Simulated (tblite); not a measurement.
**Geometry relaxation, with input and output: C4H14AlNS (part 1 of 2)**

- system: C4H14AlNS
- method: GFN2-xTB geometry optimisation, gas phase (tblite 0.8.0)

It belongs to a series of runs on one base structure; here: H on S replaced by iPr.

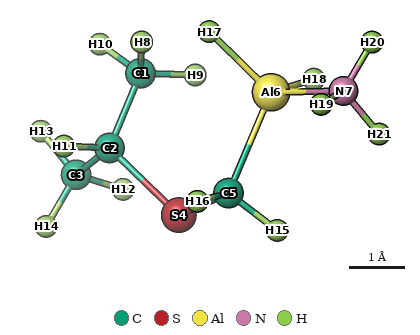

Fig. 1: The structure as given in the input (ball-and-stick view, seen at a tilt; atoms are numbered from 1 in the order of the input). Sticks mark near contacts. Bond lengths as drawn: Al–C 2.00 Å, Al–H 1.59 to 1.60 Å, Al–N 1.92 Å, C–C 1.50 to 1.51 Å, C–H 1.10 to 1.13 Å, C–S 1.80 to 1.81 Å and H–N 1.03 to 1.05 Å.

### Input file
```
{"job": {"kind": "relax", "xc": "GFN2-xTB", "basis": "xTB"}, "charge": 0, "multiplicity": 1}
C     -1.387200     1.061200     0.654300
C     -1.827800    -0.320700     0.270700
C     -3.191700    -0.184000    -0.354700
S     -0.787100    -1.073200    -1.006800
C      0.923100    -1.296800    -0.500000
Al     1.747700     0.386800     0.187800
N      3.638200     0.075500     0.161500
H     -0.675900     0.984800     1.491200
H     -0.965100     1.640100    -0.195000
H     -2.298400     1.593500     1.065800
H     -1.951600    -0.989500     1.165900
H     -3.021800     0.262300    -1.359800
H     -3.843200     0.456000     0.284800
H     -3.595200    -1.206100    -0.516600
H      1.498500    -1.530900    -1.432900
H      1.085200    -2.117500     0.219900
H      1.201200     0.745800     1.640100
H      1.465900     1.591700    -0.829500
H      3.911500    -0.767800     0.732600
H      4.202800     0.891600     0.455400
H      3.861800    -0.185900    -0.825600
```

The first line tells a small driver script what to run in tblite; the rest is the geometry in Å.

Run on 1 CPU thread, shared host.

Launched with:
```bash
OMP_NUM_THREADS=1 python <driver script> task.json out
```

### Output
```
step      E/eV     max force
  0    -623.19007    2.633
  1    -623.49742    1.872
  2    -623.69944    0.873
  3    -623.78139    0.700
  4    -623.85579    0.645
  5    -623.89223    0.535
  6    -623.91979    0.396
  7    -623.94033    0.376
  8    -623.95860    0.322
  9    -623.97250    0.324
 10    -623.98618    0.358
 11    -624.00238    0.328
 12    -624.02103    0.390
 13    -624.03854    0.336
 14    -624.05166    0.231
 15    -624.06031    0.186
 16    -624.06680    0.216
 17    -624.07289    0.222
 18    -624.07808    0.205
 19    -624.08287    0.197
 20    -624.08838    0.195
 21    -624.09520    0.258
 22    -624.10295    0.280
 23    -624.11014    0.202
 24    -624.11548    0.164
 25    -624.11934    0.139
 26    -624.12277    0.132
 27    -624.12636    0.157
 28    -624.13028    0.182
 29    -624.13393    0.183
 30    -624.13696    0.134
 31    -624.13992    0.162
 32    -624.14334    0.168
 33    -624.14703    0.175
 34    -624.15054    0.156
 35    -624.15395    0.155
 36    -624.15795    0.226
 37    -624.16289    0.247
 38    -624.16745    0.192
 39    -624.17034    0.100
 40    -624.17213    0.092
 41    -624.17368    0.124
 42    -624.17545    0.133
 43    -624.17693    0.114
 44    -624.17817    0.094
 45    -624.17933    0.082
 46    -624.18136    0.138
 47    -624.18282    0.150
 48    -624.18465    0.099
 49    -624.18566    0.068
 50    -624.18659    0.068
 51    -624.18764    0.110
 52    -624.18882    0.114
 53    -624.18987    0.084
 54    -624.19079    0.083
 55    -624.19179    0.100
 56    -624.19295    0.112
 57    -624.19416    0.101
 58    -624.19522    0.099
 59    -624.19624    0.085
 60    -624.19739    0.084
 61    -624.19914    0.105
 62    -624.20066    0.120
 63    -624.20233    0.107
 64    -624.20392    0.101
 65    -624.20557    0.110
 66    -624.20725    0.118
 67    -624.20907    0.138
 68    -624.21111    0.112
 69    -624.21347    0.146
 70    -624.21551    0.124
 71    -624.21730    0.146
 72    -624.21880    0.124
 73    -624.22067    0.105
 74    -624.22185    0.114
 75    -624.22392    0.101
 76    -624.22555    0.085
 77    -624.22732    0.128
 78    -624.22877    0.102
 79    -624.22995    0.085
 80    -624.23063    0.056
 81    -624.23104    0.054
 82    -624.23136    0.052
 83    -624.23169    0.042
 84    -624.23195    0.033
 85    -624.23224    0.052
 86    -624.23267    0.077
 87    -624.23325    0.084
 88    -624.23377    0.055
 89    -624.23408    0.039
 90    -624.23429    0.032
 91    -624.23452    0.048
 92    -624.23481    0.052
 93    -624.23505    0.033
 94    -624.23516    0.023
 95    -624.23523    0.019
 96    -624.23529    0.026
 97    -624.23537    0.029
 98    -624.23544    0.019
 99    -624.23550    0.019
100    -624.23556    0.019
101    -624.23565    0.037
102    -624.23582    0.051
103    -624.23606    0.050
104    -624.23629    0.033
105    -624.23646    0.024
106    -624.23657    0.026
107    -624.23667    0.033
108    -624.23680    0.029
109    -624.23694    0.024
110    -624.23706    0.025
111    -624.23718    0.026
112    -624.23727    0.027
113    -624.23737    0.023
114    -624.23747    0.023
115    -624.23759    0.024
116    -624.23772    0.027
117    -624.23785    0.028
118    -624.23799    0.029
119    -624.23815    0.034
120    -624.23830    0.030
121    -624.23841    0.024
122    -624.23850    0.026
123    -624.23861    0.024
124    -624.23875    0.027
125    -624.23896    0.039
126    -624.23925    0.052
127    -624.23966    0.064
128    -624.24024    0.071
129    -624.24101    0.082
130    -624.24187    0.093
131    -624.24279    0.074
132    -624.24373    0.093
133    -624.24540    0.115
134    -624.24924    0.165
135    -624.25372    0.240
136    -624.25309    0.319
137    -624.26071    0.135
138    -624.26336    0.152
139    -624.26684    0.098
140    -624.26904    0.152
141    -624.27087    0.129
142    -624.27330    0.116
143    -624.27559    0.104
144    -624.27726    0.104
145    -624.27877    0.080
146    -624.28105    0.097
147    -624.28251    0.086
148    -624.28507    0.112
149    -624.28723    0.133
150    -624.28977    0.171
151    -624.29257    0.153
152    -624.29584    0.106
153    -624.29796    0.101
154    -624.30006    0.089
155    -624.30206    0.084
156    -624.30381    0.103
157    -624.30538    0.077
158    -624.30717    0.092
159    -624.30995    0.115
160    -624.31410    0.121
161    -624.31824    0.167
162    -624.32080    0.105
163    -624.32261    0.092
164    -624.32399    0.116
165    -624.32556    0.082
166    -624.32722    0.078
167    -624.32854    0.075
168    -624.32980    0.083
169    -624.33169    0.098
170    -624.33344    0.103
171    -624.33476    0.076
172    -624.33594    0.072
173    -624.33716    0.076
174    -624.33856    0.087
175    -624.33982    0.109
176    -624.34088    0.115
177    -624.34207    0.087
178    -624.34305    0.081
179    -624.34358    0.067
180    -624.34415    0.043
181    -624.34475    0.043
182    -624.34517    0.046
183    -624.34540    0.032
184    -624.34561    0.026
185    -624.34584    0.029
186    -624.34601    0.026
187    -624.34618    0.032
188    -624.34635    0.031
189    -624.34656    0.027
190    -624.34681    0.030
191    -624.34707    0.029
192    -624.34734    0.038
193    -624.34761    0.042
194    -624.34788    0.041
195    -624.34816    0.037
196    -624.34842    0.033
197    -624.34866    0.036
198    -624.34889    0.039
199    -624.34910    0.034
200    -624.34928    0.029
201    -624.34944    0.026
202    -624.34958    0.021
203    -624.34968    0.018
204    -624.34978    0.022
205    -624.34988    0.020
206    -624.34997    0.019
207    -624.35005    0.017
208    -624.35010    0.017
209    -624.35015    0.015
210    -624.35019    0.012
211    -624.35022    0.011
212    -624.35023    0.008
```

### Trajectory as extended XYZ (Å, eV, eV/Å), 10 of the 213 frames kept, from step=0 to step=212
```
21
Properties=species:S:1:pos:R:3:forces:R:3 step=0 energy=-623.19007
C    -1.3872    1.0612    0.6543   -0.2910   0.9310   1.1080
C    -1.8278   -0.3207    0.2707   -0.2550  -0.1500   0.9070
C    -3.1917   -0.1840   -0.3547   -0.4740  -0.4780  -0.9820
S    -0.7871   -1.0732   -1.0068   -0.2050  -0.7100  -0.7220
C     0.9231   -1.2968   -0.5000    1.5210   0.4530   0.5330
Al    1.7477    0.3868    0.1878   -2.3600   1.1640   0.0810
N     3.6382    0.0755    0.1615    1.3930  -0.9640  -0.0150
H    -0.6759    0.9848    1.4912   -0.1190   0.3730  -0.5920
H    -0.9651    1.6401   -0.1950   -0.2550  -0.4910   0.6660
H    -2.2984    1.5935    1.0658    1.0650  -0.2270  -0.4660
H    -1.9516   -0.9895    1.1659    0.5710   0.4180  -0.5960
H    -3.0218    0.2623   -1.3598   -0.5430  -0.0610   0.6570
H    -3.8432    0.4560    0.2848    0.2990  -0.7310  -0.7130
H    -3.5952   -1.2061   -0.5166   -0.1880   0.7830   0.1190
H     1.4985   -1.5309   -1.4329   -0.6790  -0.2900   0.2590
H     1.0852   -2.1175    0.2199   -0.4970  -0.4120  -0.4100
H     1.2012    0.7458    1.6401    0.9340  -0.2080   0.0350
H     1.4659    1.5917   -0.8295    0.5120  -0.2180   0.1260
H     3.9115   -0.7678    0.7326   -0.1810   0.9690  -0.4290
H     4.2028    0.8916    0.4554   -0.2130  -0.5780  -0.2510
H     3.8618   -0.1859   -0.8256   -0.0380   0.4270   0.6870
21
Properties=species:S:1:pos:R:3:forces:R:3 step=24 energy=-624.11548
C    -1.3300    1.0473    0.6188    0.0360   0.0410   0.0030
C    -1.8474   -0.3136    0.1883   -0.0770   0.0690   0.0400
C    -3.2493   -0.2452   -0.4007   -0.0280  -0.0120  -0.0240
S    -0.7976   -1.0214   -1.1381    0.0070  -0.0650  -0.0290
C     0.8429   -1.2623   -0.3537    0.1010   0.0540   0.0970
Al    1.5850    0.5045    0.3113    0.0710  -0.1370  -0.0560
N     3.6051    0.0634    0.0947   -0.0680   0.0130   0.0220
H    -0.4998    0.9371    1.3243    0.0630   0.0200  -0.0490
H    -0.9655    1.5989   -0.2484   -0.0320   0.0530  -0.0060
H    -2.1121    1.6315    1.1035    0.0020  -0.0470   0.0090
H    -1.8516   -0.9977    1.0421    0.1040  -0.0850  -0.0700
H    -3.2359    0.3047   -1.3389   -0.0040   0.0740   0.0260
H    -3.9365    0.2404    0.2908    0.0080  -0.0450  -0.0210
H    -3.5996   -1.2525   -0.6117   -0.0800   0.0050   0.0020
H     1.4540   -1.5389   -1.2347   -0.0790  -0.0460   0.0950
H     0.7597   -2.1756    0.2523    0.0210   0.0300  -0.0130
H     1.7460    0.8132    1.8509   -0.0410  -0.0090  -0.0840
H     1.5483    1.6476   -0.7450   -0.0110   0.0790   0.0480
H     3.8435   -0.7074    0.7153    0.0280   0.0180  -0.0180
H     4.0857    0.8949    0.4278    0.0080  -0.0270  -0.0150
H     3.9459   -0.1518   -0.8403   -0.0280   0.0170   0.0440
21
Properties=species:S:1:pos:R:3:forces:R:3 step=47 energy=-624.18282
C    -1.3116    1.0373    0.5416   -0.0210   0.0370   0.0130
C    -1.8185   -0.3244    0.1084    0.0480   0.0170   0.0290
C    -3.2470   -0.2362   -0.4059    0.0090  -0.0060  -0.0110
S    -0.7489   -1.0063   -1.2150    0.0730   0.0220   0.0210
C     0.8368   -1.2698   -0.2964   -0.1420  -0.0140  -0.0460
Al    1.6084    0.4935    0.3207   -0.0010   0.0610   0.0390
N     3.6000    0.0787    0.0895    0.0190   0.0040  -0.0020
H    -0.3237    0.9610    1.0134   -0.0110  -0.0230  -0.0060
H    -1.2177    1.6912   -0.3238   -0.0200   0.0220  -0.0190
H    -1.9989    1.4904    1.2542   -0.0010   0.0130   0.0370
H    -1.7700   -1.0360    0.9385    0.0250  -0.0010   0.0140
H    -3.3032    0.4589   -1.2392    0.0060   0.0130  -0.0420
H    -3.8967    0.1195    0.3906   -0.0580  -0.0020   0.0070
H    -3.6014   -1.2068   -0.7427    0.0260  -0.0240  -0.0060
H     1.4408   -1.7805   -1.0618    0.0150  -0.0120   0.0060
H     0.6025   -2.0403    0.4505    0.0110  -0.0530   0.0290
H     1.7360    0.7481    1.8754   -0.0060  -0.0390  -0.0360
H     1.5430    1.7317   -0.6287   -0.0020  -0.0260  -0.0110
H     3.8823   -0.6906    0.6944    0.0110   0.0200  -0.0260
H     4.0753    0.9196    0.4067    0.0150  -0.0140  -0.0090
H     3.9034   -0.1220   -0.8614    0.0040   0.0040   0.0180
21
Properties=species:S:1:pos:R:3:forces:R:3 step=71 energy=-624.21730
C    -1.3935    1.1656    0.6064   -0.0200  -0.0510  -0.0410
C    -1.7739   -0.2174    0.1133    0.0980  -0.0810  -0.0010
C    -3.1843   -0.2577   -0.4606    0.0650  -0.0110   0.0370
S    -0.6030   -0.7919   -1.1874   -0.0150   0.0600   0.0030
C     0.8464   -1.4100   -0.2134    0.0220   0.0290   0.0390
Al    1.6093    0.3789    0.3485   -0.0060  -0.0080  -0.1460
N     3.6345    0.0878    0.0562   -0.0350  -0.0050   0.0100
H    -0.3503    1.1718    0.9416    0.0080   0.0030   0.0340
H    -1.4964    1.8843   -0.2005    0.0090   0.0810  -0.0640
H    -2.0291    1.4715    1.4353   -0.0300  -0.0170   0.0240
H    -1.6828   -0.9457    0.9228   -0.0040  -0.0280   0.0530
H    -3.2703    0.4251   -1.3039    0.0170  -0.0320   0.0250
H    -3.9032    0.0315    0.3035   -0.0140   0.0250   0.0010
H    -3.4222   -1.2630   -0.8005    0.0020   0.0240  -0.0310
H     1.4033   -1.9548   -0.9921    0.0080   0.0420   0.0370
H     0.4670   -2.1824    0.4654   -0.0810   0.0090  -0.0220
H     1.6830    0.6914    1.8838    0.0060  -0.0180   0.0220
H     1.4870    1.5621   -0.6669    0.0060  -0.0050   0.0040
H     3.9794   -0.6881    0.6179    0.0190   0.0180  -0.0080
H     4.1073    0.9361    0.3567   -0.0290  -0.0200   0.0150
H     3.8828   -0.0783   -0.9172   -0.0260  -0.0170   0.0100
```

Cost: the GFN2-xTB geometry optimisation behind this (21 atoms in its input) took 1.5 s of wall time on one thread of Arm Neoverse V2, with a peak memory of 0.18 GiB. The machine was shared with other jobs.
